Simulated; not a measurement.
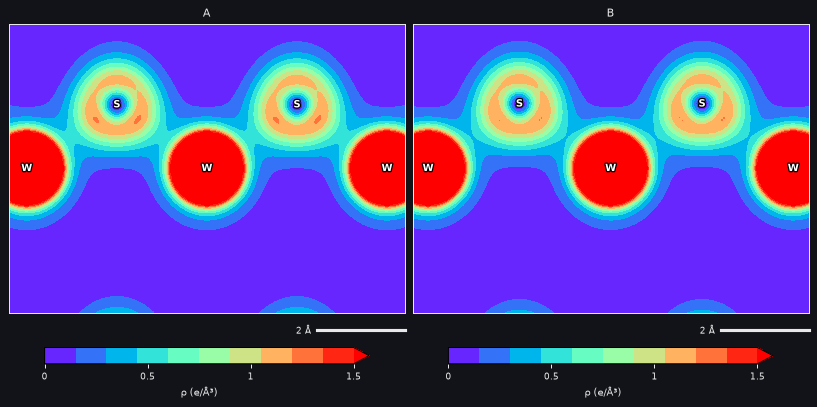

WS. The valence charge density (pseudo) of two cells that differ in size, on the (101̄) plane of each (indices in the axes of the calculation cell), at one length scale and on one colour scale: B has 25.9 Å³ an atom and A 24.9.

Space group F-43m; started from the zinc blende prototype, which need not be the ambient phase; spin-polarised.

The calculation used an electronic-structure code, DFT r2SCAN+U, scalar-relativistic, plane waves, PAW.

In a PAW calculation such maps are meaningful between the atoms, not at the nuclei.

The larger cell:

```
W S
1.0
     0.00000    2.95947    2.95947
     2.95947    0.00000    2.95947
     2.95947    2.95947    0.00000
W S
1 1
Direct
  0.00000 0.00000 0.00000
  0.25000 0.25000 0.25000
```

The smaller cell: a = 4.129 Å, b = 4.129 Å, c = 4.129 Å, α = 60.00°, β = 60.00°, γ = 60.00°.

Question: What changes from the larger cell to the smaller?

Answer: From the larger cell to the smaller, the shortest W–S contact goes from 2.56 to 2.53 Å, and the density at its midpoint from 0.45 to 0.48 e/Å³; the pressure goes from 0.0 to 2.9 GPa.

Wall-clock times with 2 atoms in the input: r2SCAN+U single point, 50 s; r2SCAN+U cell relaxation, 67 s. They ran on one thread of Intel Xeon Platinum 8375C (Ice Lake). This isn't a like-for-like benchmark. The hosts were shared with other jobs. The program was a development build.
